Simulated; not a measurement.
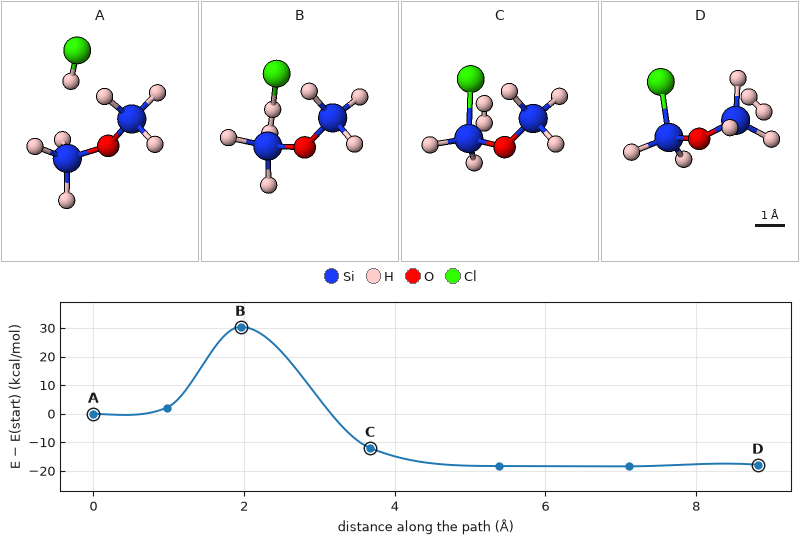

A nudged-elastic-band calculation for Si2H7OCl. Images are numbered from 0 (start) to 6 (end). Frames A to D are images 0, 2, 3, 6. Style: ball-and-stick. Shown from a free direction.

Level of theory: RKS PBE0-D4/def2-SVP. Set-up: 5 movable images; climbing image.

What happens along the path, and what is the barrier?

Answer. Forward barrier 30.4 kcal/mol, backward barrier 48.3 kcal/mol, with image 2 at the top; the reaction energy is −17.8 kcal/mol. Image 5 lies below both ends, at −18.4 kcal/mol, so an end isn't at the bottom of its valley. Breaking: Cl–H (1.28 → 3.21 Å), H–Si (1.49 → 3.66 Å). Forming: H–H (2.06 → 0.75 Å), Cl–Si (3.83 → 2.05 Å). The band converged in 29 iterations. The largest component of the band force went from 3.9 to 0.039 eV/Å. The climbing image converged on the top of the path. The largest force component is 0.53 eV/Å at the start and 0.62 eV/Å at the end; unless such forces sit on atoms held in place, that end is no minimum, and the barrier measured from it can be far off.

Cost: 6.9 min on 4 threads of AMD EPYC, on a shared host.
